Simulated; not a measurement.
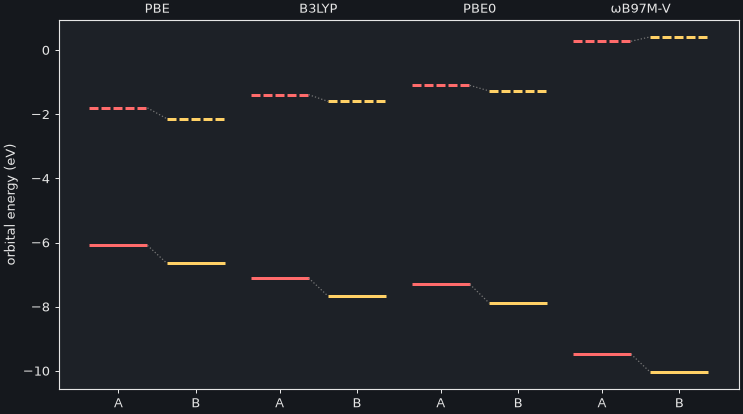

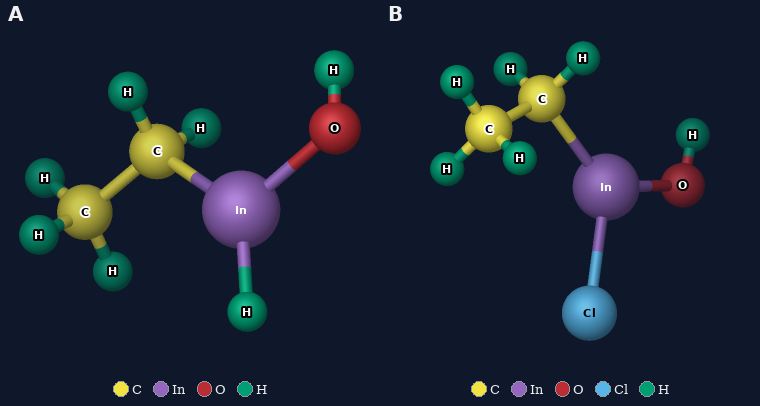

One change: A, C₂H₇InO (SMILES C[CH2][InH][OH]), becomes B, C₂H₆ClInO (SMILES C[CH2][In]([OH])[Cl]). H on In is replaced by Cl. HOMO (solid) and LUMO (dashed) computed in def2-TZVPP at PBE0-D4/def2-TZVP geometries, both minima by their frequencies, gas phase. Empty levels above zero depend strongly on the basis.

> What does the change do to HOMO and LUMO?

PBE: the HOMO falls by 0.56 eV, the LUMO falls by 0.34 eV, and the separation goes from 4.29 to 4.50 eV. B3LYP: the HOMO falls by 0.56 eV, the LUMO falls by 0.21 eV, and the separation goes from 5.72 to 6.07 eV. PBE0: the HOMO falls by 0.58 eV, the LUMO falls by 0.17 eV, and the separation goes from 6.20 to 6.61 eV. ωB97M-V: the HOMO falls by 0.57 eV, the LUMO rises by 0.14 eV, and the separation goes from 9.75 to 10.45 eV.

> Do the functionals agree on the effect?

Not on every direction; the HOMO shift lies between −0.58 and −0.56 eV and the LUMO shift between −0.34 and 0.14 eV, while the separations themselves differ by up to 6.0 eV between functionals.

Caveats: core potentials past krypton; spin-orbit coupling is left out, and with In it can shift these values; one conformer of each flexible molecule.
